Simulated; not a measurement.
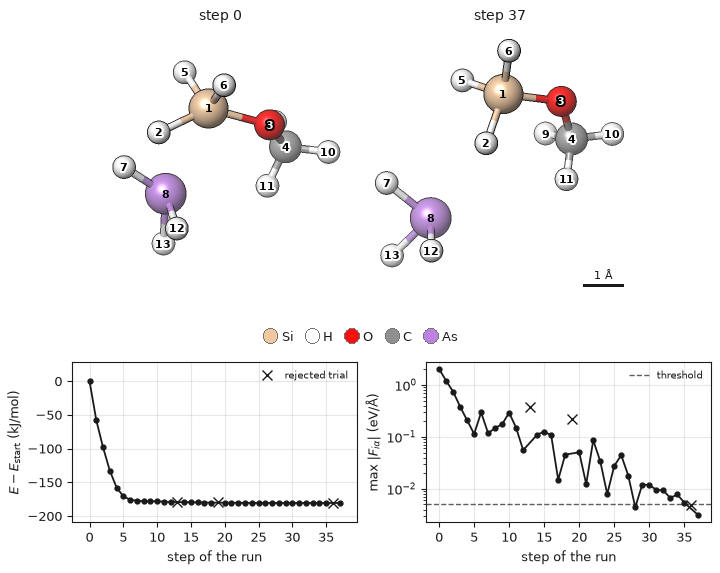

First and last geometry of a relaxation of CH9AsOSi (started from a transition state, displaced along its imaginary mode), with the history of the run. The picture is a ball-and-stick view, seen at a tilt.

All numbers below come from RKS PBE0-D4/def2-TZVP. Settings: force threshold 0.005 eV/Å; at most 200 steps.

Question: Did the run converge, and what did it change?

Answer: It converged. After 34 accepted moves (37 points after the start) the energy has fallen by 180.5 kJ/mol. The largest force component goes from 2 to 0.0031 eV/Å. The line search rejected the trial steps at points 13, 19, 36 of the run, counted from 0. The forces were under the threshold at step 28 (counted from 0), but the run went on from there. H13 moves most after the best rigid fit: 1.32 Å. Largest moves by element: H 1.32 Å, As 0.82 Å, O 0.68 Å, Si 0.58 Å, C 0.32 Å. Near-neighbour distances that change, for instance: Si1–As8 2.617 → 3.975 Å, H2–As8 2.236 → 3.277 Å, As8–H13 1.621 → 1.522 Å, H7–As8 1.464 → 1.520 Å. Bond angles that change, for instance: H7–As8–H13 131.0° → 92.5°, H2–Si1–O3 141.3° → 111.3°, H2–Si1–H6 91.9° → 109.9°.

Cost: a run of the PBE0-D4/def2-TZVP calculation behind this (13 atoms in its input) needed 81 s (wall time) on 8 threads of Arm Neoverse V1. Command: `dft run in.yaml --threads 8 --pin off --events-out ev --progress --plain --max-ram 19148MiB`. The host was shared, so the time is rough. The program was a development build.
